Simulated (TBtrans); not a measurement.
# Conductance against thickness: layers of Al in Au(111), on the host's sites

Runs of layers of Al in Au(111), on the host's sites, by PBE in SIESTA and TBtrans, DZP basis; each point is a run of its own. The atoms stand where they were built, without relaxation. Spin–orbit coupling is left out. Both spins are treated alike.

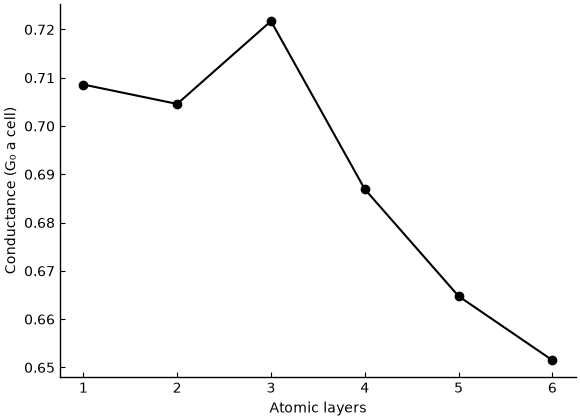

With one layer the conductance is 0.709 G₀ a cell, with six it is 0.651. In the plane the film is squeezed or stretched to the host's lattice.

| Atomic layers | Conductance (G₀ a cell) |
| --- | --- |
| 1 | 0.709 |
| 2 | 0.705 |
| 3 | 0.722 |
| 4 | 0.687 |
| 5 | 0.665 |
| 6 | 0.651 |

Unless a measurement is named, the values are calculated.

Measured cost of this study's runs, whether or not they are used above (TBtrans, transmission, PBE, k-mesh 10×10×2, basis DZP, transverse mesh 18×18), all on 4 MPI ranks of Arm Neoverse V1, shared host:

| formula | atoms | wall time |
| --- | --- | --- |
| AlAu14 | 15 | 54 s |
| Al2Au13 | 15 | 57 s |
| AlAu4 | 15 | 56 s |
| Al2Au7 | 18 | 58 s |
| Al5Au13 | 18 | 59 s |
| AlAu2 | 18 | 59 s |

Each time is that of one step. Some steps read the files of earlier runs, which need not all be listed here.
